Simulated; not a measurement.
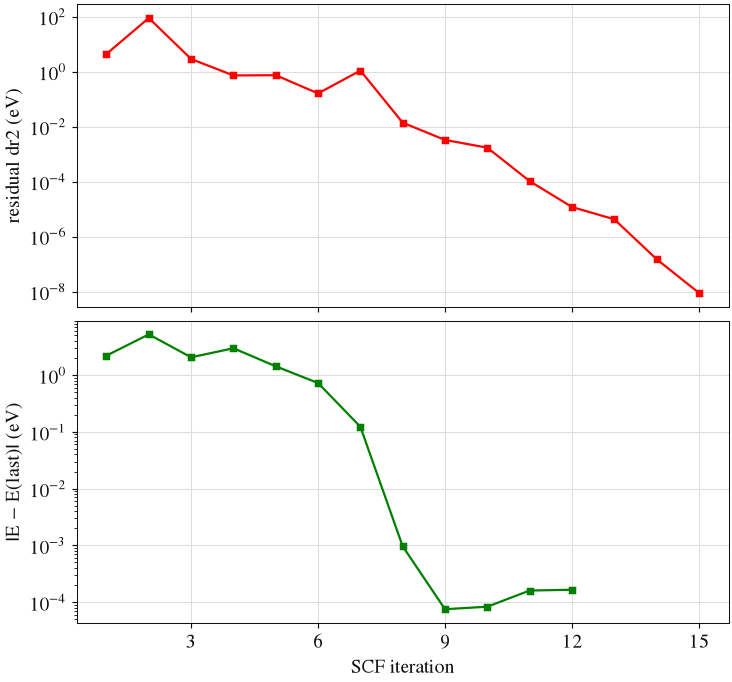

The plot shows the SCF iterations of a calculation: density residual dr2, distance of the Harris–Foulkes energy from its last value. Energy differences below 3 × 10⁻⁶ eV aren't drawn. dr2 is the charge part; the magnetisation has a residual of its own.

The run: GdTeI (slab, 3 atoms in the cell), by the program, DFT PBE+D3(BJ), scalar-relativistic, plane waves, PAW; cutoff 420 eV, 6×6×1 k-mesh, Gaussian smearing of 0.1 eV, collinear spins.

> Was self-consistency reached?

Converged, in 15 iterations. The residual falls unevenly and jumps up by a factor of two or more twice on the way down, most sharply at step 2 (by a factor of about 20). The program keeps the magnetisation out of the quasi-Newton mixer until iteration 5 and then restarts the mixer with it.

Timing: the PBE+D3(BJ) single point behind this (3 atoms in its input) took 17 s of wall time on 4 threads of Intel Xeon at 2.7 GHz, with a peak memory of 1 GiB. The host was shared, and the program was a development build.
